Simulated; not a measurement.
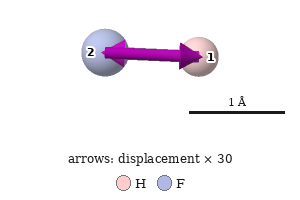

A relaxation of HF. The starting structure is drawn; purple arrows show the displacements, magnified 30 times. The two geometries are superimposed by the best rigid fit.

A ball-and-stick model, seen at a tilt.

It is one of the separated reactants of a reaction.

These are results of RKS PBE0-D4/def2-TZVP, not measurements. (force threshold 0.005 eV/Å; at most 200 steps)

Q: Describe the change and its energy.

A: The largest moves after the best rigid fit, 0.035 Å, are those of H1 and F2. By element the largest moves are F 0.035 Å, H 0.035 Å. Among the contacts that change: H1–F2 0.989 → 0.920 Å. The energy falls by 2.84 kcal/mol in 4 geometry steps. Largest force component: 3.1 eV/Å at the start, 0.00064 eV/Å at the end.

Time and hardware: the PBE0-D4/def2-TZVP relaxation behind this (2 atoms in its input) took 0.4 s on 4 threads of Intel Xeon 6975P-C. The host was shared with other jobs. The program was a development build.
